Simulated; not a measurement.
# Alloy of KMgF3 and KZnF3 (5 of 8 Mg sites exchanged), 40 atoms

Aim: relax the alloy cell and compare the gap by PBEsol and HSE06.

All numbers are computed with an electronic-structure code (PAW, plane waves).

### 1 The starting cell

40 atoms (8 K, 3 Mg, 5 Zn, 24 F); a = 8.058 Å, b = 8.058 Å, c = 8.058 Å, α = 90.00°, β = 90.00°, γ = 90.00°. All atoms were shaken off their sites by about 0.02 Å along each axis.

The runs, in order: (2) PBEsol cell relaxation at the single k point (¼, ¼, ¼), on 1 × NVIDIA GB300 Max-Q with 8 threads of Arm Neoverse-V2; (3) HSE06 single point at the single k point (¼, ¼, ¼), on 1 × NVIDIA GB300 Max-Q with 8 threads of Arm Neoverse-V2.

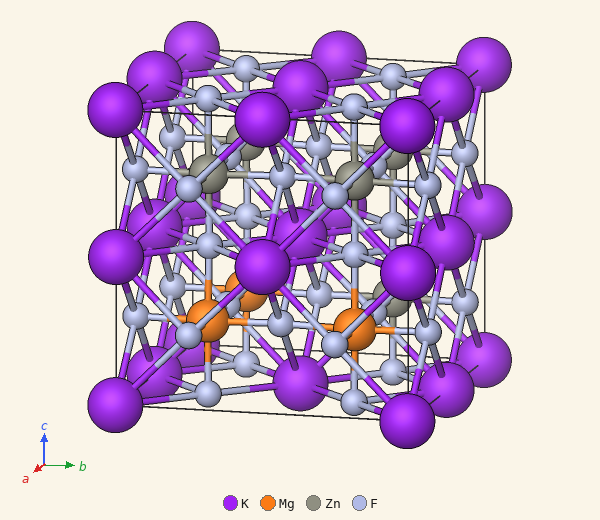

The starting cell, seen slightly off an axis (potassium purple, magnesium orange, zinc grey, fluorine light blue). Atoms on faces are repeated.

### 2 Relaxing cell and atoms with PBEsol

Input file in.yaml:

```yaml
crystal:
  lattice:
    - [8.058173, 0.000000, 0.000000]
    - [0.000000, 8.058173, 0.000000]
    - [0.000000, 0.000000, 8.058173]
  atoms:
    - { symbol: K, position: [0.998959, 0.996454, 0.999702] }
    - { symbol: K, position: [0.000645, 0.999537, 0.501914] }
    - { symbol: K, position: [0.003447, 0.501046, 0.994858] }
    - { symbol: K, position: [0.996949, 0.500458, 0.494304] }
    - { symbol: K, position: [0.496756, 0.999118, 0.001825] }
    - { symbol: K, position: [0.495622, 0.999529, 0.500421] }
    - { symbol: K, position: [0.500743, 0.499949, 0.997764] }
    - { symbol: K, position: [0.502792, 0.497832, 0.496866] }
    - { symbol: Mg, position: [0.247135, 0.249015, 0.247100] }
    - { symbol: Mg, position: [0.750290, 0.248341, 0.247798] }
    - { symbol: Mg, position: [0.750685, 0.751797, 0.245975] }
    - { symbol: Zn, position: [0.249920, 0.247069, 0.753720] }
    - { symbol: Zn, position: [0.251989, 0.749525, 0.250770] }
    - { symbol: Zn, position: [0.247747, 0.751293, 0.749412] }
    - { symbol: Zn, position: [0.751893, 0.251511, 0.745736] }
    - { symbol: Zn, position: [0.748269, 0.750492, 0.749698] }
    - { symbol: F, position: [0.252809, 0.248870, 0.998422] }
    - { symbol: F, position: [0.248185, 0.252695, 0.498754] }
    - { symbol: F, position: [0.248705, 0.750557, 0.998100] }
    - { symbol: F, position: [0.250172, 0.751059, 0.495367] }
    - { symbol: F, position: [0.751912, 0.249216, 0.000916] }
    - { symbol: F, position: [0.747986, 0.252126, 0.502704] }
    - { symbol: F, position: [0.746733, 0.747990, 0.998116] }
    - { symbol: F, position: [0.745877, 0.749975, 0.498967] }
    - { symbol: F, position: [0.000546, 0.247830, 0.249586] }
    - { symbol: F, position: [0.001485, 0.249446, 0.746859] }
    - { symbol: F, position: [0.000325, 0.748319, 0.246135] }
    - { symbol: F, position: [0.001232, 0.749914, 0.749759] }
    - { symbol: F, position: [0.500549, 0.248761, 0.250195] }
    - { symbol: F, position: [0.498424, 0.251583, 0.751791] }
    - { symbol: F, position: [0.501703, 0.750819, 0.252537] }
    - { symbol: F, position: [0.500022, 0.750528, 0.748500] }
    - { symbol: F, position: [0.249983, 0.997486, 0.247237] }
    - { symbol: F, position: [0.252244, 0.997243, 0.752201] }
    - { symbol: F, position: [0.251125, 0.499745, 0.247202] }
    - { symbol: F, position: [0.253570, 0.498393, 0.749794] }
    - { symbol: F, position: [0.751306, 0.002714, 0.250739] }
    - { symbol: F, position: [0.751727, 0.001566, 0.747913] }
    - { symbol: F, position: [0.752269, 0.498618, 0.252514] }
    - { symbol: F, position: [0.747043, 0.503355, 0.751252] }
  symmetry: { detect: false }
kpoints:
  mp_grid: { grid: [1, 1, 1], shift: [0.25, 0.25, 0.25] }
hamiltonian:
  xc: pbesol
scf:
  occupations: { method: fermi_dirac, width: 0.01 }
relax:
  f_tol: 0.03
  max_steps: 80
  escape_saddle: false
  adjacent_minimum: "off"
  cell: { fix: [shape] }
output:
  forces: true
  eigenvalues: true
  populations: true
```

Launch:

```bash
$ dft run in.yaml --threads 8 --pin off --max-ram 118750MiB --runs-dir r --events-out ev --progress --plain --backend cuda --devices 0,
```

From the report of the run (the log itself wasn't saved):

| item | value |
| --- | --- |
| plane waves | 10251 |
| k points | 1 |
| bands | 205 |
| electrons | 330 |
| SCF iterations of the last step | 8 |
| free energy (eV) | -53525.6900 |
| E at zero smearing (eV) | -53525.6900 |
| Fermi energy (eV) | 6.421 |
| largest force (eV/Å) | 0.025 on atom 20 |
| pressure (GPa) | 0.02 |

It took 4.1 s on 1 × NVIDIA GB300 Max-Q with 8 threads of Arm Neoverse-V2, shared host; peak host memory 1.8 GiB.

Recorded steps of the relaxation (solves on a freshly chosen basis count as rows, and their energies jump a little):

| accepted step | energy change (eV) | largest force component (eV/Å) | SCF cycles | pressure (GPa) |
| --- | --- | --- | --- | --- |
| 1 | 0.000 | 0.688 | 9 | 0.31 |
| 2 | -0.074 | 0.391 | 7 | 0.09 |
| 3 | -0.142 | 0.025 | 7 | 0.01 |
| 4 | -0.142 | 0.025 | 8 | 0.02 |

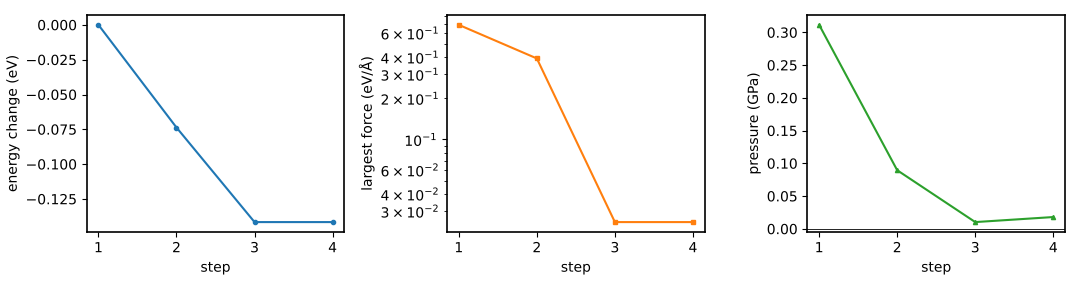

Energy, largest force component and pressure along the relaxation.

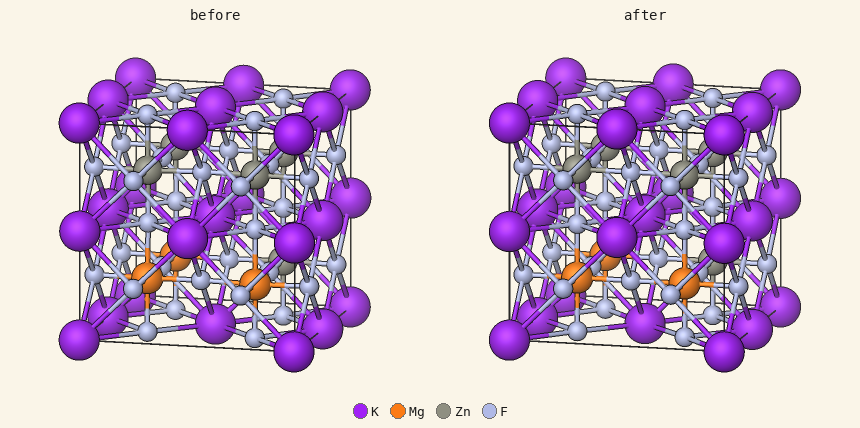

Before and after, at one scale.

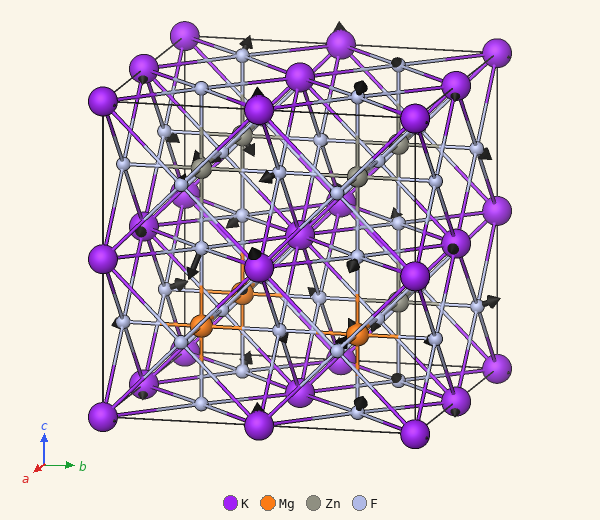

The relaxed cell; black arrows show the larger shifts of the atoms, drawn 15 times longer.

|  | before | after | change |
| --- | --- | --- | --- |
| a (Å) | 8.058 | 8.061 | +0.03 % |
| b (Å) | 8.058 | 8.061 | +0.03 % |
| c (Å) | 8.058 | 8.061 | +0.03 % |
| volume (Å³/atom) | 13.081 | 13.094 | +0.10 % |

Bonds in the relaxed cell, counted within a distance cut:

| pair | count | mean (Å) | spread (Å) | least | most |
| --- | --- | --- | --- | --- | --- |
| F–K | 96 | 2.850 | 0.002 | 2.845 | 2.855 |
| F–Mg | 18 | 2.002 | 0.012 | 1.990 | 2.016 |
| F–Zn | 30 | 2.023 | 0.012 | 2.010 | 2.041 |

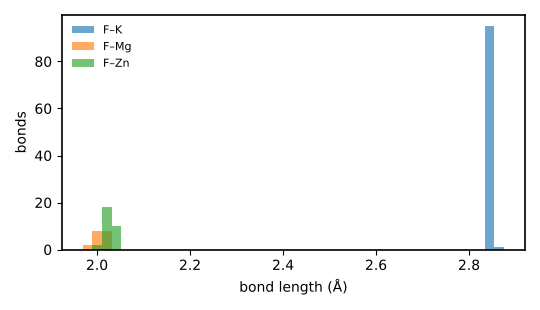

Spread of the bond lengths.

Top filled level 3.741 eV, lowest empty level 9.101 eV: 5.36 eV apart at the single k point (¼, ¼, ¼).

### 3 Single point with HSE06

Input file in.yaml:

```yaml
crystal:
  lattice:
    - [8.060817, 0.000000, 0.000000]
    - [0.000000, 8.060817, 0.000000]
    - [0.000000, 0.000000, 8.060817]
  atoms:
    - { symbol: K, position: [0.999984, 0.999684, 0.998927] }
    - { symbol: K, position: [0.999983, 0.999787, 0.499182] }
    - { symbol: K, position: [0.000044, 0.499863, 0.998933] }
    - { symbol: K, position: [0.000169, 0.499892, 0.499212] }
    - { symbol: K, position: [0.500056, 0.999830, 0.998909] }
    - { symbol: K, position: [0.499953, 0.999703, 0.499202] }
    - { symbol: K, position: [0.499980, 0.499736, 0.998836] }
    - { symbol: K, position: [0.499778, 0.499855, 0.499268] }
    - { symbol: Mg, position: [0.249972, 0.249778, 0.249027] }
    - { symbol: Mg, position: [0.750015, 0.249755, 0.249105] }
    - { symbol: Mg, position: [0.749956, 0.749735, 0.249096] }
    - { symbol: Zn, position: [0.249976, 0.249821, 0.749112] }
    - { symbol: Zn, position: [0.249968, 0.749820, 0.249050] }
    - { symbol: Zn, position: [0.249953, 0.749906, 0.749097] }
    - { symbol: Zn, position: [0.750018, 0.249767, 0.749040] }
    - { symbol: Zn, position: [0.749927, 0.749747, 0.749110] }
    - { symbol: F, position: [0.250000, 0.249919, 0.002115] }
    - { symbol: F, position: [0.250075, 0.249670, 0.496005] }
    - { symbol: F, position: [0.250339, 0.749927, 0.999628] }
    - { symbol: F, position: [0.249536, 0.749906, 0.498456] }
    - { symbol: F, position: [0.750387, 0.249714, 0.002283] }
    - { symbol: F, position: [0.749638, 0.249860, 0.495921] }
    - { symbol: F, position: [0.749682, 0.750017, 0.002178] }
    - { symbol: F, position: [0.750098, 0.749441, 0.496094] }
    - { symbol: F, position: [0.999870, 0.249721, 0.249282] }
    - { symbol: F, position: [0.999940, 0.250127, 0.748806] }
    - { symbol: F, position: [0.997118, 0.749658, 0.248641] }
    - { symbol: F, position: [0.999759, 0.749495, 0.749349] }
    - { symbol: F, position: [0.500132, 0.249705, 0.248881] }
    - { symbol: F, position: [0.500117, 0.249487, 0.749362] }
    - { symbol: F, position: [0.502825, 0.749878, 0.249579] }
    - { symbol: F, position: [0.500167, 0.750230, 0.748832] }
    - { symbol: F, position: [0.250020, 0.002647, 0.249056] }
    - { symbol: F, position: [0.249773, 0.000061, 0.749180] }
    - { symbol: F, position: [0.249955, 0.496947, 0.248877] }
    - { symbol: F, position: [0.250374, 0.499646, 0.749022] }
    - { symbol: F, position: [0.750135, 0.999877, 0.249315] }
    - { symbol: F, position: [0.750521, 0.999869, 0.749014] }
    - { symbol: F, position: [0.749998, 0.499641, 0.249049] }
    - { symbol: F, position: [0.749583, 0.499652, 0.749388] }
  symmetry: { detect: false }
kpoints:
  mp_grid: { grid: [1, 1, 1], shift: [0.25, 0.25, 0.25] }
hamiltonian:
  xc: hse06
scf:
  occupations: { method: fermi_dirac, width: 0.01 }
output:
  forces: true
  eigenvalues: true
  populations: true
  eigenstates: { kpoints: [[0.25, 0.25, 0.25]], e_range: [-6.0, 6.0], localisation: true }
```

Launch:

```bash
$ dft run in.yaml --threads 8 --pin off --max-ram 118750MiB --runs-dir r --events-out ev --progress --plain --backend cuda --devices 0,
```

Only the run's report was kept, not its log:

| item | value |
| --- | --- |
| plane waves | 10251 |
| k points | 1 |
| bands | 205 |
| electrons | 330 |
| SCF iterations | 14 |
| outer exchange loops | 2 |
| free energy (eV) | -54121.0027 |
| E at zero smearing (eV) | -54121.0027 |
| Fermi energy (eV) | 6.047 |
| largest force (eV/Å) | 0.083 on atom 22 |

Run time: 11 s. Hardware: 1 × NVIDIA GB300 Max-Q with 8 threads of Arm Neoverse-V2, shared host; peak host memory 2.5 GiB.

At the single k point (¼, ¼, ¼) the filled levels end at 2.043 eV and the empty ones begin at 10.051 eV, a spacing of 8.01 eV.

Frontier states and how far they spread:

| level (eV) | spin | filling | atoms sharing it | main element | its share | largest atom |
| --- | --- | --- | --- | --- | --- | --- |
| -0.50 | both | 2.00 | 12.0 | F | 0.66 | Zn15 (0.17) |
| -0.39 | both | 2.00 | 17.1 | F | 0.66 | Zn16 (0.10) |
| -0.16 | both | 2.00 | 10.6 | F | 0.64 | Zn14 (0.15) |
| 0.00 | both | 2.00 | 12.2 | F | 0.63 | – |
| 8.01 | both | 0.00 | 27.1 | F | 0.55 | – |

Forces by HSE06 reach 0.08 eV/Å at most on these atoms (on F22).

### 4 Results

```
             level         time  top filled to lowest empty (eV)
PBEsol, relaxation  4.1 s (GPU)                             5.36
             HSE06   11 s (GPU)                             8.01
```

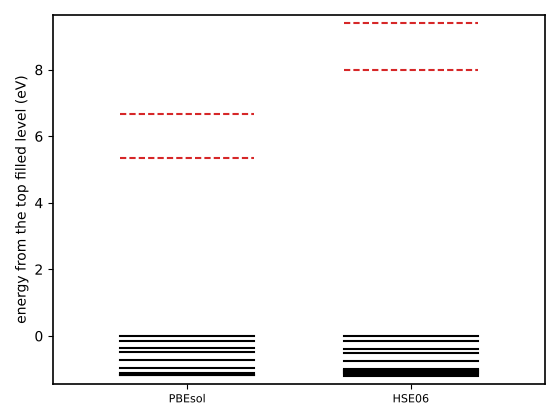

Levels near the gap by PBEsol, HSE06: filled black, empty red and dashed.

| quantity | value |
| --- | --- |
| relaxation | 4 recorded steps, 0.14 eV gained |
| largest shift | 0.06 Å (F22) |
| relaxed cell | a = 8.061 Å, b = 8.061 Å, c = 8.061 Å, α = 90.00°, β = 90.00°, γ = 90.00° |
| mean bonds | F–K 2.850, F–Mg 2.002, F–Zn 2.023 Å |

The relaxation lowers the energy by 0.14 eV; the largest shift is 0.06 Å (F22), while the volume changes by +0.1 %. The mean lengths of the listed bonds run from F–Mg 2.00 Å to F–K 2.85 Å. At the same k points, PBEsol gives a spacing 2.65 eV smaller than the 8.01 eV of HSE06. With one k point the spacing samples only the states that fold onto it, so it can exceed the gap over the zone.
